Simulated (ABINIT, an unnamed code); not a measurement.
## AlGaP2 (zincblende [001] superlattice) (P-4m2): G0W0 on several meshes in ABINIT

How does the mesh move the gap of AlGaP2 (zincblende [001] superlattice) (P-4m2)?

Method: LDA and many-body steps on it, plane waves, in ABINIT 10.8.3.

The structure was built from a prototype and need not be the compound's stable phase.

## Step 1: Set-up

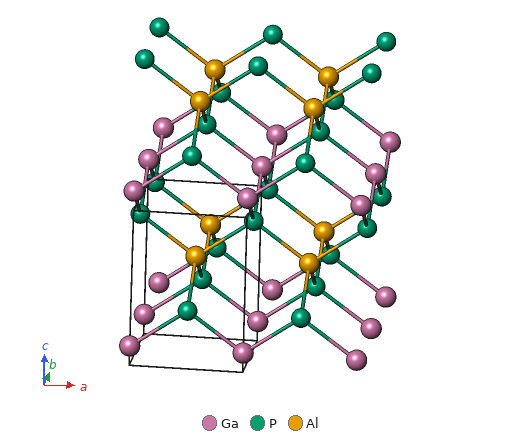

The starting structure, seen slightly off an axis (gallium pink, phosphorus teal, aluminium orange). 2×2×2 cells are drawn. Some periodic images of atoms are drawn too.

The structure was relaxed with LDA. The structure type comes from a generator and need not be one that this composition takes. The runs that relaxed it are not among those shown.

## Step 2: Empty states on the mesh, 4×4×4 mesh, 317 bands

This step: ABINIT 10.8.3; DFT, LDA, plane waves, norm-conserving pseudopotentials.

The sums over transitions need many empty states on a uniform mesh; this step solves for them.

Input file run.abi:

```
acell 3*1.0 Angstrom
rprim 
  3.831797478269 -0.000000000000 -0.000000000000
  -0.000000000000 3.831797478269 0.000000000000
  -0.000000000000 0.000000000000 5.404841216857
ntypat 3
znucl 31 15 13
natom 4
typat 1 2 3 2
xred 
  -0.000000000000 -0.000000000000 0.125000000000
  0.500000000000 -0.000000000000 0.374237784154
  0.500000000000 0.500000000000 0.625000000000
  -0.000000000000 0.500000000000 0.875739439871
pp_dirpath "pseudos"
pseudos "Ga.upf, P.upf, Al.upf"
ecut 45
ngkpt 4 4 4
nshiftk 1
shiftk 0 0 0
kptopt 1
chksymbreak 0
iscf -2
irdden 1
istwfk *1
nband 317
nbdbuf 28
tolwfr 1e-09
nstep 60
prtvol 0
indata_prefix "in"
outdata_prefix "out"
tmpdata_prefix "tmp"
```

Run with:

```
$ OMP_NUM_THREADS=1 mpirun -n 4 abinit run.abi > log
```

Numbers of over 12 decimals in the logs are rounded to 6 here.

The program printed:

```text
.Version 10.8.3 of ABINIT. v10.8.2 released Aug 2026.

 Symmetries : space group Pm m 2 (# 25); Bravais oP (primitive ortho.)
[... echo of the input left out ...]
== DATASET  1 ==================================================================
-   mpi_nproc: 4, omp_nthreads: 1 (-1 if OMP is not activated)

--- !DatasetInfo
iteration_state: {dtset: 1, }
dimensions: {natom: 4, nkpt: 27, mband: 317, nsppol: 1, nspinor: 1, nspden: 1, mpw: 7774, }
cutoff_energies: {ecut:  45.0, pawecutdg:  -1.0, }
[...]
4.72649    4.73636    4.73637    4.75309    4.75452    4.75453    4.75492    4.76149
   4.79955    4.81369    4.81370    4.81571    4.82716    4.83215    4.84694    4.86818
   4.87143    4.87371    4.87461    4.87701    4.88369
 prteigrs : prtvol=0 or 1, do not print more k-points.

== END DATASET(S) ==============================================================
================================================================================

 -outvars: echo values of variables after computation  --------
            nband         317
             nkpt          27
          spgroup          25
 [... the other variables as echoed above ...]

 Calculation completed.
```

Run time: 18 min. Hardware: 4 MPI ranks of Arm Neoverse V1, shared host; peak memory 1.4 GiB.

This step gave:

```
gap                                                           : 1.439 eV
k of the valence top                                          : 0, 0, 0
k of the conduction bottom                                    : 0.5, 0.5, 0
least direct gap                                              : 1.495 eV
k points computed                                             : 27
lowest point of the top converged band, above the valence top : 119.0694 eV
```

On this mesh the gap is 1.439 eV.

The density comes from a self-consistent run that is not shown.

## Step 3: Screening, 4×4×4 mesh, 128 bands, screening to 176.9 eV

The RPA dielectric matrix is built and inverted for each q.

This step: RPA screening on LDA, plane waves, norm-conserving pseudopotentials.

Changes to run.abi since step 2:

```diff
@@ -22,10 +22,11 @@
 chksymbreak 0
-iscf -2
-irdden 1
 istwfk *1
-nband 317
-nbdbuf 28
-tolwfr 1e-09
-nstep 60
-prtvol 0
+occopt 1
+irdwfk 1
+optdriver 3
+nband 128
+ecuteps 6.5
+inclvkb 2
+awtr 1
+symchi 1
 indata_prefix "in"
```

The program printed:

```text
.Version 10.8.3 of ABINIT. v10.8.2 released Aug 2026.

 Symmetries : space group Pm m 2 (# 25); Bravais oP (primitive ortho.)
[... echo of the input left out ...]
== DATASET  1 ==================================================================
-   mpi_nproc: 4, omp_nthreads: 1 (-1 if OMP is not activated)

--- !DatasetInfo
iteration_state: {dtset: 1, }
dimensions: {natom: 4, nkpt: 27, mband: 128, nsppol: 1, nspinor: 1, nspden: 1, mpw: 7774, }
cutoff_energies: {ecut:  45.0, pawecutdg:  -1.0, }
electrons: {nelect:   3.40000000E+01, charge:   0.00000000E+00, occopt:   1.00000000E+00, tsmear:   1.00000000E-02, }

 SCREENING: Calculation of the susceptibility and dielectric matrices

 Based on a program developped by R.W. Godby, V. Olevano, G. Onida, and L. Reining.
 Incorporated in ABINIT by V. Olevano, G.-M. Rignanese, and M. Torrent.
.Using double precision arithmetic ; gwpc =  8

[... cell and pseudopotentials left out ...]
--------------------------------------------------------------------------------

 ==== K-mesh for the wavefunctions ====
 Number of points in the irreducible wedge :    27
[... list of points left out ...]
 Together with  4 symmetry operations and time-reversal symmetry
 yields    64 points in the full Brillouin Zone.

 ==== Q-mesh for the screening function ====
 Number of points in the irreducible wedge :    27
[... list of points left out ...]
 Together with  4 symmetry operations and time-reversal symmetry
 yields    64 points in the full Brillouin Zone.

 setmesh: FFT mesh size selected  =    32x   32x   45
          total number of points  =        46080

 vcoul_init : cutoff-mode = AUXILIARY_FUNCTION
 q-points for optical limit:   1
     1)      0.000010    0.000020    0.000030

- screening: taking advantage of time-reversal symmetry
- Maximum band index for partially occupied states nbvw = 17
- Remaining bands to be divided among processors   nbcw = 111
- Number of bands treated by each node ~27

 Number of electrons calculated from density =   34.0000; Expected =   34.0000
 average of density, n =  0.063488
 r_s =    1.5550
 omega_plasma =   24.3054 [eV]

 calculating chi0 at frequencies [eV] :
  1    0.000000E+00    0.000000E+00
  2    0.000000E+00    2.430540E+01

--------------------------------------------------------------------------------
  q-point number  1        q = ( 0.000000, 0.000000, 0.000000) [r.l.u.]
--------------------------------------------------------------------------------
[... chi0 elements left out ...]
 For q-point:  0.000010 0.000020 0.000030
  dielectric constant =  11.0612
  dielectric constant without local fields =  12.3883

  Average fulfillment of the sum rule on Im[epsilon] for q-point    1 :     48.35  [%]
[... wings left out ...]
  q-point number  2        q = ( 0.250000, 0.000000, 0.000000) [r.l.u.]
--------------------------------------------------------------------------------
[... chi0 elements left out ...]
  Average fulfillment of the sum rule on Im[epsilon] for q-point    2 :     52.91  [%]

 [... 25 further q-points ...]
```

The job ended after 13 min (4 MPI ranks; peak memory 4.4 GiB).

This step gave:

- ε∞ with local fields, on this mesh, along the program's q direction: 11.06
- the same without local fields: 12.39
- plasma frequency: 24.31 eV
- plane waves in the screening matrix: 403

Local fields lower ε∞ by 11 %. On a Γ-centred mesh this coarse the value itself is usually too large, while a short band sum pulls it down.

## Step 4: 4×4×4

The self-energy is evaluated for the states that the input lists, and the levels follow from it, in one-shot runs by the linearised quasiparticle equation.

This step: G0W0 on LDA, plane waves, norm-conserving pseudopotentials.

Changes to run.abi since step 3:

```diff
@@ -25,8 +25,17 @@
 irdwfk 1
-optdriver 3
+optdriver 4
 nband 128
+gwcalctyp 0
+ecutsigx 45
+symsigma 1
+nkptgw 2
+kptgw 
+  0.0000000000 0.0000000000 0.0000000000
+  0.5000000000 0.5000000000 0.0000000000
+bdgw 
+  16 19
+  15 19
 ecuteps 6.5
-inclvkb 2
-awtr 1
-symchi 1
+irdscr 1
+ppmodel 1
 indata_prefix "in"
```

The program printed:

```text
.Version 10.8.3 of ABINIT. v10.8.2 released Aug 2026.

 Symmetries : space group Pm m 2 (# 25); Bravais oP (primitive ortho.)
[... echo of the input left out ...]
== DATASET  1 ==================================================================
-   mpi_nproc: 4, omp_nthreads: 1 (-1 if OMP is not activated)

--- !DatasetInfo
iteration_state: {dtset: 1, }
dimensions: {natom: 4, nkpt: 27, mband: 128, nsppol: 1, nspinor: 1, nspden: 1, mpw: 7774, }
cutoff_energies: {ecut:  45.0, pawecutdg:  -1.0, }
electrons: {nelect:   3.40000000E+01, charge:   0.00000000E+00, occopt:   1.00000000E+00, tsmear:   1.00000000E-02, }

 SIGMA: Calculation of the GW corrections

 Based on a program developped by R.W. Godby, V. Olevano, G. Onida, and L. Reining.
 Incorporated in ABINIT by V. Olevano, G.-M. Rignanese, and M. Torrent.
.Using double precision arithmetic ; gwpc =  8

[... cell and pseudopotentials left out ...]
--------------------------------------------------------------------------------

 ==== K-mesh for the wavefunctions ====
 Number of points in the irreducible wedge :    27
[... list of points left out ...]
 Together with  4 symmetry operations and time-reversal symmetry
 yields    64 points in the full Brillouin Zone.

 ==== Q-mesh for screening function ====
 Number of points in the irreducible wedge :    27
[... list of points left out ...]
 Together with  4 symmetry operations and time-reversal symmetry
 yields    64 points in the full Brillouin Zone.

 vcoul_init : cutoff-mode = AUXILIARY_FUNCTION
 q-points for optical limit:   1
     1)      0.000010    0.000020    0.000030
 setmesh: FFT mesh size selected  =    45x   45x   64
          total number of points  =       129600

 Number of electrons calculated from density =   34.0000; Expected =   34.0000
 average of density, n =  0.063488
 r_s =    1.5550
 omega_plasma =   24.3054 [eV]

 === KS Band Gaps ===
  >>>> For spin  1
   Minimum direct gap =   1.4953 [eV], located at k-point      :   0.0000  0.0000  0.0000
   Fundamental gap    =   1.4395 [eV], Top of valence bands at :   0.0000  0.0000  0.0000
                                       Bottom of conduction at :   0.5000  0.5000  0.0000
 SIGMA fundamental parameters:
 PLASMON POLE MODEL  1
 number of plane-waves for SigmaX                 7731
 number of plane-waves for SigmaC and W            403
 number of plane-waves for wavefunctions          7731
 number of bands                                   128
 number of independent spin polarizations            1
 number of spinorial components                      1
 number of k-points in IBZ                          27
 number of q-points in IBZ                          27
 number of symmetry operations                       4
 number of k-points in BZ                           64
 number of q-points in BZ                           64
 number of frequencies for dSigma/dE                 9
 frequency step for dSigma/dE [eV]                0.25
 number of omega for Sigma on real axis              0
 max omega for Sigma on real axis  [eV]           0.00
 zcut for avoiding poles [eV]                     0.10

 EPSILON^-1 parameters (SCR file):
 dimension of the eps^-1 matrix on file            403
 dimension of the eps^-1 matrix used               403
 number of plane-waves for wavefunctions          7731
 number of bands                                   128
 number of q-points in IBZ                          27
 number of frequencies                               2
 number of real frequencies                          1
 number of imag frequencies                          1

 matrix elements of self-energy operator (all in [eV])

 Perturbative Calculation

--- !SelfEnergy_ee
iteration_state: {dtset: 1, }
kpoint     : [   0.000,    0.000,    0.000, ]
spin       : 1
KS_gap     :    1.495
QP_gap     :    2.316
Delta_QP_KS:    0.821
data: !SigmaeeData |
     Band     E0 <VxcDFT>   SigX SigC(E0)      Z dSigC/dE  Sig(E)    E-E0       E
       16   4.796 -12.580 -14.635   1.332   0.774  -0.292 -13.140  -0.559   4.236
       17   4.796 -12.580 -14.635   1.332   0.774  -0.292 -13.140  -0.560   4.237
       18   6.291  -9.593  -5.643  -3.622   0.798  -0.253  -9.331   0.261   6.553
       19   6.525 -11.318  -6.997  -3.635   0.793  -0.261 -10.774   0.544   7.069

--- !SelfEnergy_ee
iteration_state: {dtset: 1, }
kpoint     : [   0.500,    0.500,    0.000, ]
spin       : 1
KS_gap     :    3.850
QP_gap     :    4.856
Delta_QP_KS:    1.006
data: !SigmaeeData |
     Band     E0 <VxcDFT>   SigX SigC(E0)      Z dSigC/dE  Sig(E)    E-E0       E
       15   2.327 -11.480 -14.308   2.048   0.764  -0.309 -12.076  -0.596   1.731
       16   2.327 -11.480 -14.308   2.048   0.764  -0.309 -12.076  -0.596   1.731
       17   2.386 -10.990 -14.055   2.101   0.762  -0.312 -11.725  -0.735   1.650
       18   6.236  -9.313  -5.401  -3.574   0.801  -0.248  -9.042   0.271   6.506
       19   6.236  -9.313  -5.401  -3.574   0.801  -0.248  -9.042   0.271   6.506

== END DATASET(S) ==============================================================
================================================================================

 -outvars: echo values of variables after computation  --------
           etotal      0.0000000000E+00
            nband         128
             nkpt          27
          spgroup          25
 [... the other variables as echoed above ...]

 Calculation completed.
```

Wall time 70 s (4 MPI ranks); peak memory 4.2 GiB; 4.7 min of CPU time.

This step gave:

| Item | Value |
| --- | --- |
| G0W0 gap on the points computed | 2.269 eV |
| starting gap on the mesh | 1.439 eV |
| k of the valence top | 0, 0, 0 |
| k of the conduction bottom | 0.5, 0.5, 0 |
| Z at the valence top | 0.774 |
| Z at the conduction bottom | 0.801 |
| least direct G0W0 gap on the computed points | 2.316 eV |

The gap on the mesh goes from 1.44 eV to 2.27 eV, a correction of +0.83 eV.

## Step 5: Empty states on the mesh, 2×2×2 mesh, 140 bands

This step: DFT, LDA, plane waves, norm-conserving pseudopotentials.

Changes to run.abi since step 4:

```diff
@@ -17,3 +17,3 @@
 ecut 45
-ngkpt 4 4 4
+ngkpt 2 2 2
 nshiftk 1
@@ -22,20 +22,10 @@
 chksymbreak 0
+iscf -2
+irdden 1
 istwfk *1
-occopt 1
-irdwfk 1
-optdriver 4
-nband 128
-gwcalctyp 0
-ecutsigx 45
-symsigma 1
-nkptgw 2
-kptgw 
-  0.0000000000 0.0000000000 0.0000000000
-  0.5000000000 0.5000000000 0.0000000000
-bdgw 
-  16 19
-  15 19
-ecuteps 6.5
-irdscr 1
-ppmodel 1
+nband 140
+nbdbuf 12
+tolwfr 1e-09
+nstep 60
+prtvol 0
 indata_prefix "in"
```

The program printed:

```text
.Version 10.8.3 of ABINIT. v10.8.2 released Aug 2026.

 Symmetries : space group Pm m 2 (# 25); Bravais oP (primitive ortho.)
[... echo of the input left out ...]
== DATASET  1 ==================================================================
-   mpi_nproc: 4, omp_nthreads: 1 (-1 if OMP is not activated)

--- !DatasetInfo
iteration_state: {dtset: 1, }
dimensions: {natom: 4, nkpt: 8, mband: 140, nsppol: 1, nspinor: 1, nspden: 1, mpw: 7774, }
cutoff_energies: {ecut:  45.0, pawecutdg:  -1.0, }
[...]
2.37089    2.37093    2.37792    2.42723    2.42803    2.42804    2.46756    2.47653
   2.49729    2.49729    2.55144    2.56085    2.60248    2.60496    2.70076    2.70742
   2.70749    2.71365    2.74533    2.74662
 prteigrs : prtvol=0 or 1, do not print more k-points.

== END DATASET(S) ==============================================================
================================================================================

 -outvars: echo values of variables after computation  --------
            nband         140
             nkpt           8
          spgroup          25
 [... the other variables as echoed above ...]

 Calculation completed.
```

It took 91 s on 4 MPI ranks; peak memory 0.47 GiB.

Numbers from this step:

```
gap                                                           : 1.439 eV
k of the valence top                                          : 0, 0, 0
k of the conduction bottom                                    : 0.5, 0.5, 0
least direct gap                                              : 1.495 eV
k points computed                                             : 8
lowest point of the top converged band, above the valence top : 62.1244 eV
```

On this mesh the gap is 1.439 eV.

(Continued in part 2 of 2.)

[Paths, hosts, dates, memory and timing lines, banners, echoed tables and standing remarks are left out of the program output.]

[Logs are printed without paths, hosts, clocks, repeated set-up lines and the standing remarks that a program may print on its own settings, such as how far it seeks lower states.]

[Runs of the session that timed out or met a known fault of the program may be left out.]

[Hosts, paths, dates, database ids (printed as entryN), source tags and the programs' standing remarks are cut or masked in the printed files.]

[G0W0 gaps are taken among the corrected bands and points alone; a level outside them can change the order at an edge.]

[Where the unnamed code stands beside ABINIT at settings called matched, ABINIT's density can come from a denser mesh and the files from another edition; pairs whose starting gaps differed by over 0.03 eV were left out, so agreement reads better than it is.]
